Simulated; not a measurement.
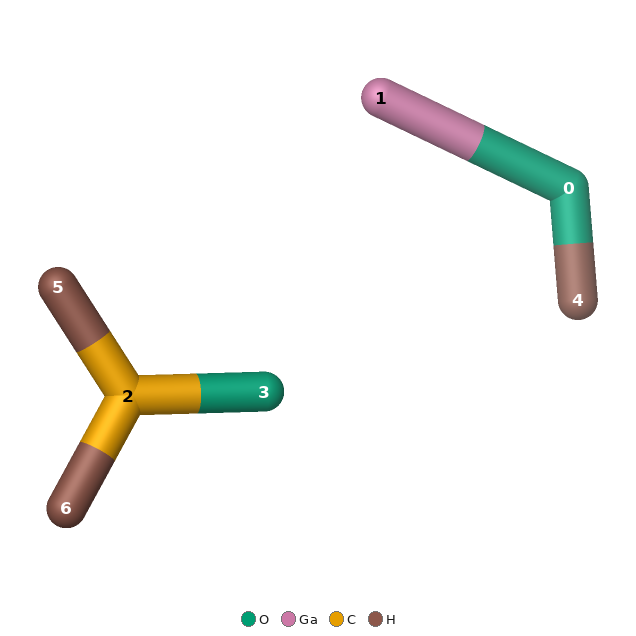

The picture shows the input geometry. Atoms are numbered from 0, in the order of the input.

Input file:

```yaml
crystal:
  periodic: [false, false, false]
  atoms:
    - {symbol: O, position_ang: [-2.091127, 0.770236, -1.432681]}
    - {symbol: Ga, position_ang: [-1.201869, 1.546423, -0.050997]}
    - {symbol: C, position_ang: [1.296066, -0.574460, 0.807847]}
    - {symbol: O, position_ang: [0.439542, -0.612035, -0.032567]}
    - {symbol: H, position_ang: [-1.797768, -0.082787, -1.760136]}
    - {symbol: H, position_ang: [1.388474, 0.279147, 1.504515]}
    - {symbol: H, position_ang: [2.027983, -1.394424, 0.918218]}
basis:
  gaussian: {orbitals: "6-31G*"}
hamiltonian: {xc: {name: r2SCAN}, dispersion: d3bjatm}
md: {timestep: 1 fs, n_steps: 20, ensemble: nve, temperature: 300, initial_velocities: maxwell_boltzmann, seed: 92}
```

It was started with:

```sh
dft run in.yaml --threads 2 --pin off --events-out ev --progress --plain --max-ram 4352MiB
```

Result (its end):

```
mean field -57547.00652978 eV, -2114.8134832074 hartree, gradient 2.0e-5 eV, S^2 0.000000; 1 other end points of the search recorded, 0 dependent functions left out
the calculation of the forces begins
reference -57547.00654238 eV, -2114.8134836705 hartree; 28, 28 occupied and 58, 58 virtual orbitals, 961 factors
md step    20: t =    20.00 fs  T =   186.9 K  F+E_penalty+E_count = -57547.03911999 eV  E_kin = 0.120819 eV  conserved = -57546.91830080 eV  (29 SCF iters)
Total energy: -57547.03913259 eV, -2114.8146813385 hartree
Atom 0 at    -2.083177     0.727351    -1.425538 Å, force     0.927302    -0.821647    -0.488785 eV/Å
Atom 1 at    -1.185877     1.547190    -0.038328 Å, force    -0.176844    -0.351442    -0.369189 eV/Å
Atom 2 at     1.233254    -0.500734     0.806782 Å, force    -0.304625    -1.181414    -1.660316 eV/Å
Atom 3 at     0.403764    -0.648517    -0.081641 Å, force     0.302076     0.139584     0.503548 eV/Å
Atom 4 at    -1.568202     0.002842    -1.894590 Å, force    -0.771562     1.079694     0.824050 eV/Å
Atom 5 at     1.243337     0.382608     1.398218 Å, force     0.057407     1.168922     1.032369 eV/Å
Atom 6 at     2.027511    -1.255380     0.960925 Å, force    -0.033753    -0.033698     0.158324 eV/Å
Dipole moment:     0.819939    -0.320429     0.380565 e Å
```

The calculation finished and met its thresholds.

The run behind this (7 atoms in its input) took 25 s of wall time on 2 threads of Intel Xeon Platinum 8581C. The host was shared, so the time is rough. The program was a development build.
